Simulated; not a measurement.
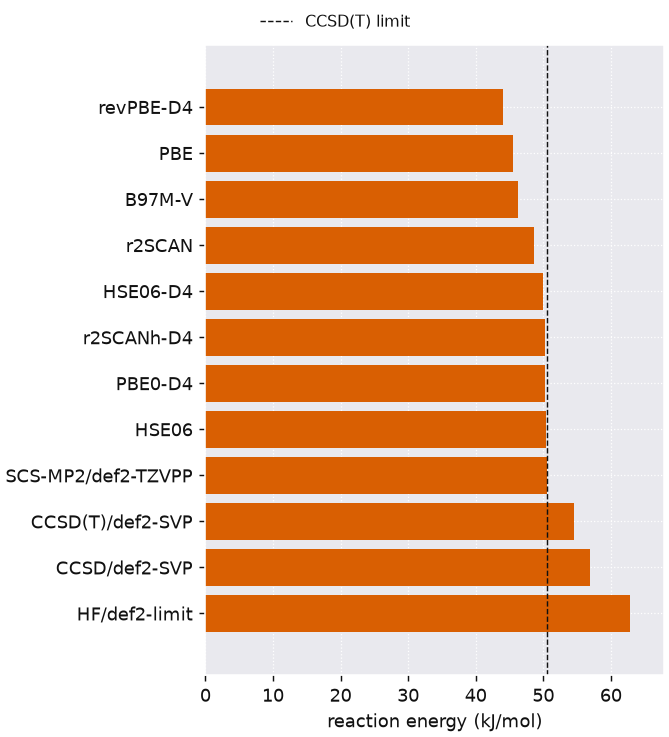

Electronic reaction energy of BNH₂BrCl (NB(Cl)Br) + HCl (Cl) → BBrCl₂ (ClB(Cl)Br) + NH₃ (N) (SMILES in brackets) at several levels (functionals in def2-TZVPP unless a basis is named), isolated molecules at PBE0-D4 triple-zeta geometries, minima by their frequencies, no zero-point or thermal terms. The line is frozen-core CCSD(T) at the basis limit (MP2 extrapolated from triple and quadruple zeta, plus CCSD(T) less MP2 in a smaller set). No dispersion term is added to PBE, r2SCAN and HSE06. The distance of SCS-MP2/def2-TZVPP, CCSD(T)/def2-SVP and CCSD/def2-SVP to the limit includes basis error.

What do zero-point energy and temperature add?

Zero-point change 3.3 kJ/mol; at 298.15 K and 1 bar the CCSD(T) limit plus thermal terms gives an enthalpy of reaction of 54.6 and a free energy of 53.2 kJ/mol (harmonic PBE0-D4 modes, ideal gas).

Give the values.

```csv
level,kJ/mol,less CCSD(T) limit
revPBE-D4,44.0,−6.6
PBE,45.5,−5.0
B97M-V,46.2,−4.4
r2SCAN,48.6,−1.9
HSE06-D4,50.0,−0.5
r2SCANh-D4,50.2,−0.4
PBE0-D4,50.3,−0.3
HSE06,50.4,−0.2
SCS-MP2/def2-TZVPP,50.6,0.0
CCSD(T)/def2-SVP,54.5,4.0
CCSD/def2-SVP,56.9,6.4
HF/def2-limit,62.9,12.3
CCSD(T) limit,50.5,0.0
```

Known limits of this run: no scalar relativity up to krypton; outer-core shells are correlated without core-valence functions, which makes the correlated values less sure.
